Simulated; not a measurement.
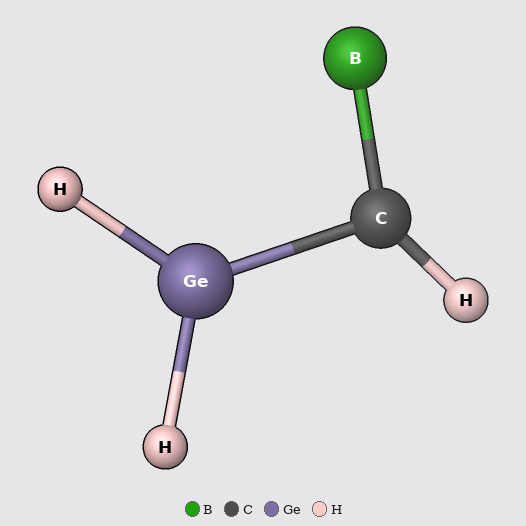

The geometry was computed by an optimisation with PBE-D4/def2-SVP. No frequency run is at hand to confirm it as a minimum.

### What is the molecular formula?

CH₃BGe, 6 atoms: 1 carbon, 3 hydrogen, 1 boron and 1 germanium.

### How many sets of symmetry-equivalent atoms are there?

6: 1 B, 1 C, 1 Ge, 1 H, 1 H, 1 H.

### How many bonds of each kind are drawn?

2 Ge–H, 1 C–B, 1 C–Ge, 1 C–H. Sticks follow a distance rule.

### Give the symmetry (Schoenflies symbol).

Cs.

The calculation behind this (6 atoms in its input) took 21 s (wall time) on 2 threads of Arm Neoverse V1. The host was shared, and the program was a development build.
